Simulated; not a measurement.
**How methods differ on H3PO2 (SMILES O=[PH2]O)**

The species is H3PO2 (6 atoms), meant as a singlet with charge 0. As SMILES, `O=[PH2]O`. The shape is that of a GFN2-xTB optimisation. This is one conformer, not always the lowest.

```tsv
atom	x (Å)	y (Å)	z (Å)
O	-0.2881	-1.5169	-0.9086
P	-0.1619	-0.1801	-0.3715
O	0.5355	-0.1851	1.0669
H	-1.3513	0.5063	-0.1566
H	0.6162	0.7035	-1.1105
H	0.6496	0.6723	1.4802
```

Each level gives the energy change with the O3–H6 bond stretched from 0.959 to 2.396 Å (eV). The values are calculated.

| level | kind | program | value (eV) | less FCI/STO-3G | CPU time (all runs) |
| --- | --- | --- | --- | --- | --- |
| HF/STO-3G (restricted) | Hartree–Fock | unnamed code | 9.84 | +5.69 | 0.28 s |
| SVWN5/STO-3G (restricted) | LDA | unnamed code | 6.02 | +1.87 | 2 s |
| PBE/STO-3G (restricted) | GGA | unnamed code | 5.56 | +1.41 | 3.4 s |
| r2SCAN/STO-3G (restricted) | meta-GGA | unnamed code | 6.11 | +1.96 | 8.4 s |
| PBE0/STO-3G (restricted) | global hybrid | unnamed code | 6.82 | +2.67 | 3 s |
| wB97M-V/STO-3G (restricted) | range-separated hybrid | unnamed code | 7.37 | +3.22 | 52 s |
| B2PLYP/STO-3G (restricted) | double hybrid | unnamed code | 6.02 | +1.87 | 4.2 s |
| CCSDT(Q)/STO-3G (restricted) | coupled cluster or CI | unnamed code | 4.13 | -0.02 | 1.7 s |
| CCSDT/STO-3G (restricted) | coupled cluster or CI | unnamed code | 4.19 | +0.04 | 1.5 s |
| FCI/STO-3G | exact in the basis | unnamed code | 4.15 | 0.00 | 2.7 min |

FCI/STO-3G is exact within its basis and frozen core, so for wave-function methods in that basis the difference is their error; functionals converge differently with the basis, so for them it is only a difference. A spin-restricted reference rises too steeply as a bond breaks; here HF/STO-3G, SVWN5/STO-3G, PBE/STO-3G, r2SCAN/STO-3G, PBE0/STO-3G, wB97M-V/STO-3G, B2PLYP/STO-3G lie well above the multireference or unrestricted value. The first shape isn't each level's own minimum. The values span 4.13 to 9.84 eV. All rows use very small basis sets, so none should be taken for the real molecule's value. Times are those of the runs behind each value, whatever else they computed, on shared processors: orders of magnitude only.

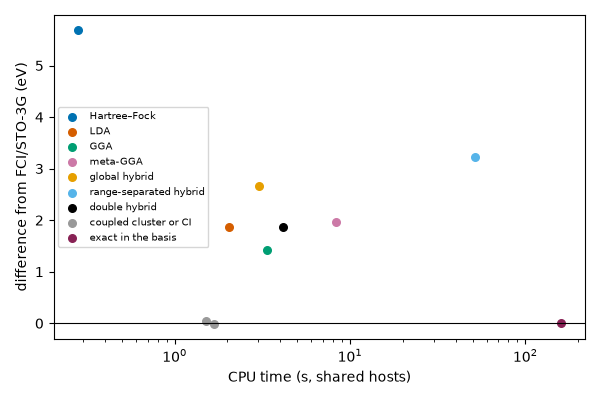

Difference from FCI/STO-3G against processor time, one point a level.

Hardware used for the timed runs behind this: one thread of Arm Neoverse V1. The hosts were shared, and the program was a development build.
